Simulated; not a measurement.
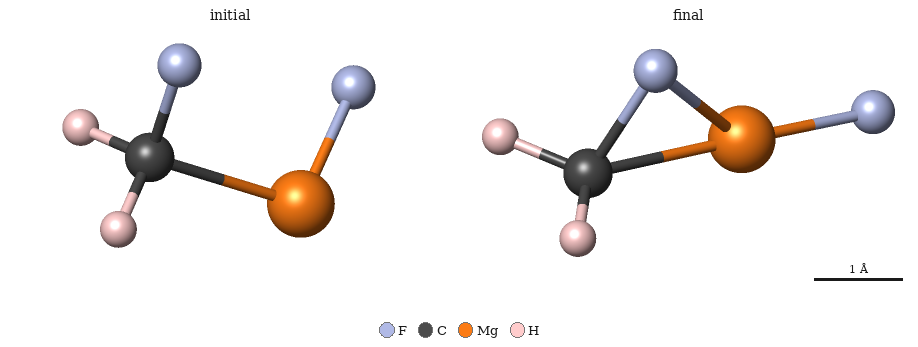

The structure of CH2F2Mg before (left) and after (right) a relaxation, at one scale.

Style: ball-and-stick. Shown from a free direction.

The run was meant to prepare an end point of a later path (torsion) calculation, from a guessed geometry; whether the relaxed structure still is that end point isn't judged here.

Theory: RKS PBE-D4/def2-SVP. Set-up: no spin polarisation; force threshold 0.015 eV/Å; at most 40 steps.

Q: Summarise the run.

A: The energy falls by 78.4 kJ/mol in 17 accepted moves (18 points after the start). The largest force component goes from 1.2 to 0.0063 eV/Å. The line search rejected the trial step at point 13 of the run, counted from 0. The largest move after the best rigid fit is that of the Mg atom, 0.77 Å. Largest moves by element: Mg 0.77 Å, F 0.75 Å, H 0.58 Å, C 0.31 Å. Among the contacts that change: F–Mg 2.810 → 2.087 Å, C–F 1.375 → 1.535 Å, F–Mg 1.716 → 1.776 Å, C–H 1.092 → 1.109 Å. Among the angles between lasting bonds that change: C–Mg–F 111.0° → 179.0°, F–C–Mg 106.8° → 68.9°, Mg–C–H 111.2° → 125.5°.

The PBE-D4/def2-SVP relaxation behind this (6 atoms in its input) took 55 s on one thread of Intel Xeon at 2.7 GHz, with a peak memory of 0.15 GiB. Command: `dft run input.yaml --threads 1 --pin off --max-ram 2048MiB --backend cpu --events-out ev --progress --plain --runs-dir out`. The host was shared with other jobs. The program was a development build.
